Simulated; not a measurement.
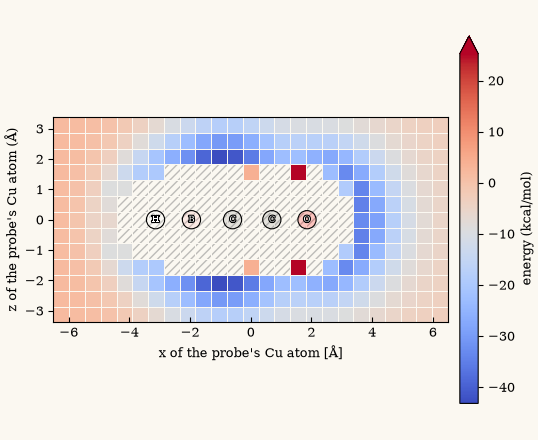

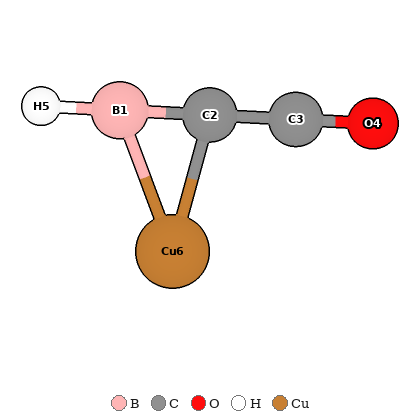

Energy landscape of C₂HBO (SMILES B=C=C=O) with the probe Cu+. The probe is moved over the plane through the molecule's long axis and the normal of its main plane. First axis: x of the probe's Cu atom. Second axis: z of the probe's Cu atom. Nothing is relaxed (molecule and probe rigid). Grid: 25 × 13 points; 124 points were computed and 114 follow by symmetry. At 87 points there is no value (left out of the scan, as a rule where atoms come close). Energies: kcal/mol, counted from molecule and probe far apart, each relaxed in its own basis (no counterpoise correction). All numbers below come from RKS PBE0-D4/def2-SVP.

Drawn: one coloured cell a grid point, labelled circles for the molecule's atoms, projected on the plane, one colour for all values above the top of the scale, hatched blanks where no value was computed. The second picture is the structure at the lowest point.

Where are the lowest and the highest points?

Answer. The lowest grid point is at x of the probe's Cu atom = −1.04 Å, z of the probe's Cu atom = −2.08 Å [nearest 1 C at 2.13 Å], −43.2 kcal/mol from molecule and probe far apart, each relaxed in its own basis (no counterpoise correction). The highest grid point, x of the probe's Cu atom = 1.56 Å, z of the probe's Cu atom = −1.56 Å [nearest 1 O at 1.59 Å], lies 68.5 kcal/mol above the lowest.

The input of one point:

```yaml
crystal:
  periodic: [false, false, false]
  atoms:
    - { symbol: B, position_ang: [-1.952031, -5.1e-05, 0.0] }
    - { symbol: C, position_ang: [-0.598442, 6.9e-05, 1.0e-06] }
    - { symbol: C, position_ang: [0.695372, 2.2e-05, -1.0e-06] }
    - { symbol: O, position_ang: [1.855102, -4.0e-05, 1.0e-06] }
    - { symbol: H, position_ang: [-3.136535, -0.000182, -2.5e-05] }
    - { symbol: Cu, position_ang: [-1.04, 0.0, -2.08] }
total_charge: 1
basis:
  gaussian: { orbitals: def2-SVP }
hamiltonian:
  xc: pbe0
  dispersion: d4
output:
  forces: true
```

Each point was launched as `dft run input.yaml --threads 1 --pin off --max-ram 2560MiB --backend cpu --events-out ev --progress --plain --runs-dir out`. Time for the 124 points that were run: 9.7 min on 1 thread of Arm Neoverse V2, on a shared host.
